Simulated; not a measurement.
## Electronic structure of C5H5F6FeIP2 (FeCpI(PF3)2) in real space

```xyz
20

Fe    0.2598    0.0031   -0.1723
C     0.6457   -1.1425    1.5177
C    -0.7285   -0.7319    1.4746
C    -0.7652    0.6824    1.4756
C     0.5866    1.1623    1.5214
C     1.4395    0.0313    1.5558
H     1.0151   -2.1666    1.5241
H    -1.5970   -1.3888    1.4453
H    -1.6662    1.2939    1.4467
H     0.9033    2.2041    1.5319
H     2.5271    0.0595    1.5426
I     2.4328    0.0371   -1.5959
P    -0.4368    1.5568   -1.3546
F     0.2690    2.9708   -1.2533
F    -1.9174    2.0811   -1.0842
F    -0.5424    1.4566   -2.9253
P    -0.3977   -1.5636   -1.3608
F    -0.5112   -1.4575   -2.9306
F    -1.8628   -2.1296   -1.0894
F     0.3465   -2.9585   -1.2693
```

Geometry: PBE0-D4/def2-SVP; core potentials replace the inner electrons of I.

The calculation used RKS PBE0-D4/def2-TZVP.

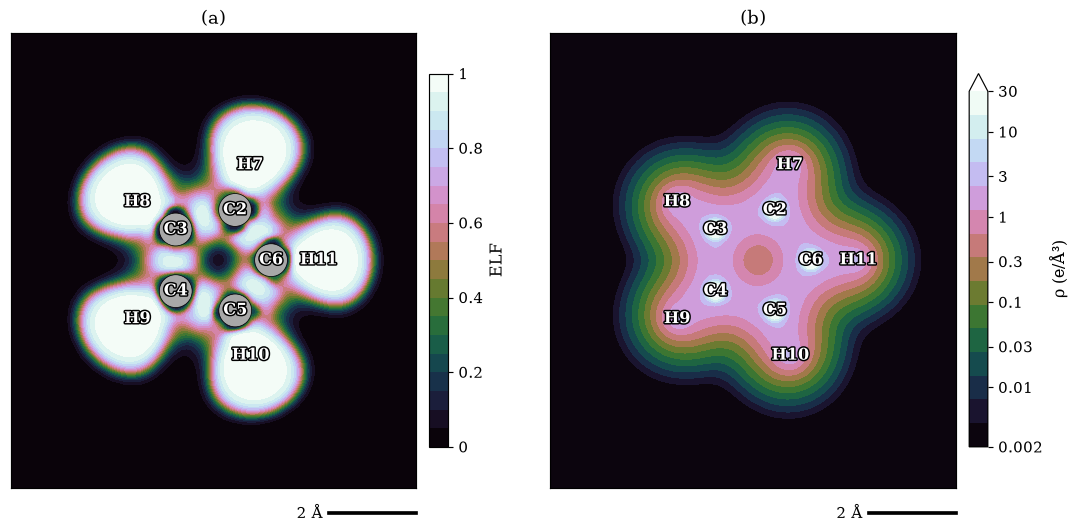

Figure 1. (a) electron localisation function; (b) electron density on the plane of atoms C6, C2 and H7. Grey discs cover the atomic cores in the ELF map.

Question: What do the fields say about this system?

Answer:
- The plane passes through C and H nuclei.
- C–C (1.41 Å): ρ is about 2 e/Å³ halfway; the ELF peaks at about 0.95 between the atoms (a covalent bond).
- C–H (1.09 Å): ρ is about 2.1 e/Å³ halfway; the ELF climbs to about 1 towards the hydrogen, as it does in any bond to H; an ordinary covalent bond to hydrogen.

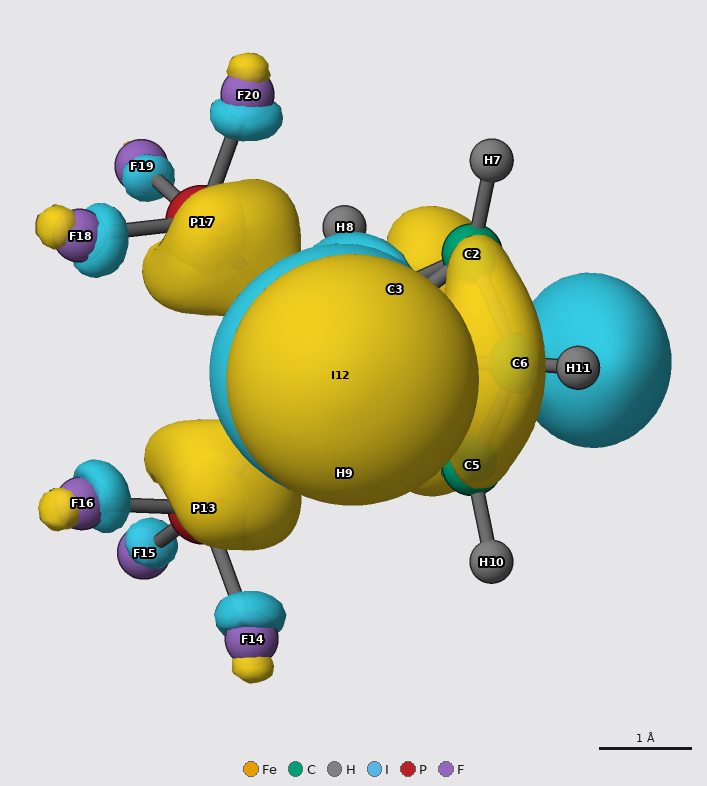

Figure 2. The LUMO at ±0.06 Å⁻³ᐟ² (yellow and cyan are the two phases), seen at a tilt.

Question: Describe this orbital and give its energy.

Answer: It lies mainly on Fe1 (about 50 %), I12 (about 20 %) and C6 (about 5 %). Its energy is −1.93 eV.

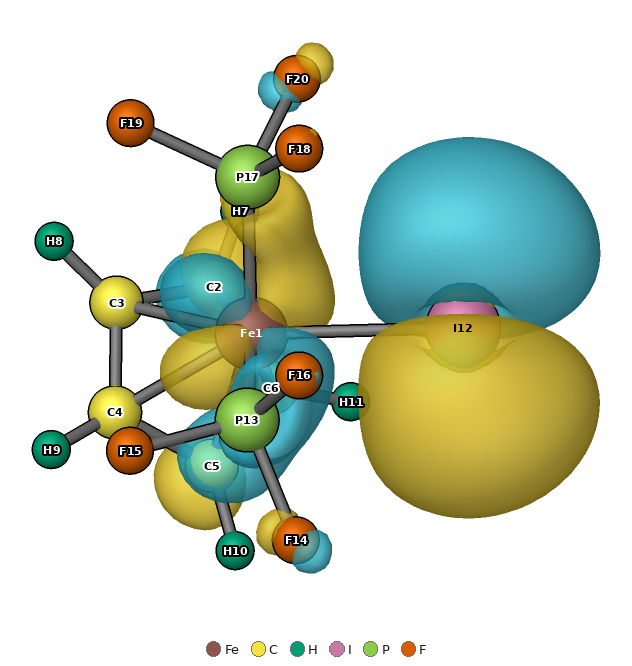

Figure 3. One frontier orbital at ±0.06 Å⁻³ᐟ² (yellow and cyan are the two phases), seen at an oblique angle.

Question: Which orbital is it: HOMO or LUMO?

Answer: The HOMO, at −6.49 eV. By Hirshfeld shares it lies mainly on I12 (about 70 %) and Fe1 (about 20 %).

Time and hardware: the PBE0-D4/def2-TZVP single point behind this (20 atoms in its input) needed 35 s of wall time on 6 threads of Intel Xeon at 2.7 GHz. Command: `dft run in.yaml --threads 6 --pin off --events-out ev --progress --plain --max-ram 7833MiB`. The host was shared, so the time is rough. The program was a development build.
